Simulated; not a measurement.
# Layer-resolved density of states of Cr₂CCl₂ MXene monolayer

The density of states of Cr₂CCl₂ MXene monolayer, projected onto the atoms of each layer (PBE-D3(BJ), 18 × 18 k-points in the plane). Symbols along the top name the layers, the dashed line is the valence edge. The brightest or darkest 1 % of values share one colour.

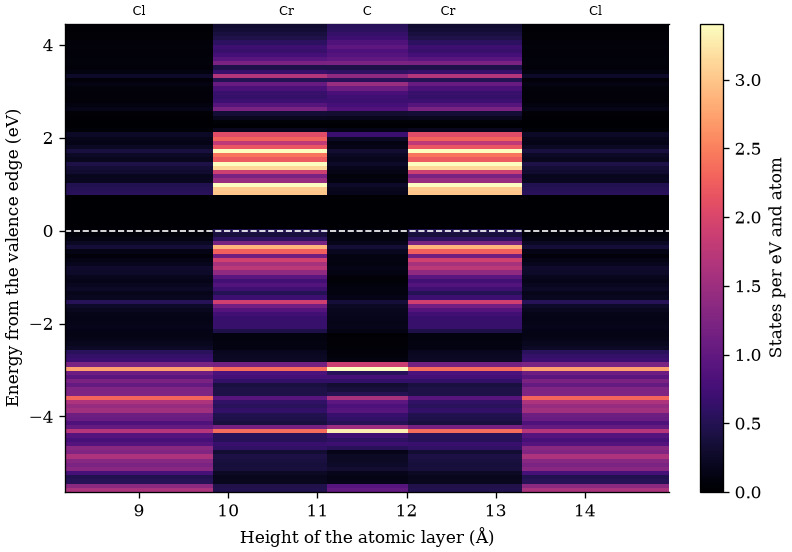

On this mesh of k-points the gap is 0.75 eV, and no layer has states in it. In the top 1 eV of the valence band the Cr layers at 10.7 and 12.5 Å have the most states per atom (1.37 per eV), in the lowest 1 eV of the conduction band the Cr layers at 10.7 and 12.5 Å (2.41). Only some of the empty bands were computed, so the map stops below the last of them and may lack states near its top. Whether such a sheet can be made isn't tested here.

Run time: 35 s on 2 threads of AMD EPYC 9R14 (Zen 4), shared host (SCF, bands and DOS, PBE-D3(BJ), spin-polarised, Cr2CCl2, 5 atoms, k-mesh 18×18×1, cutoff 420 eV).
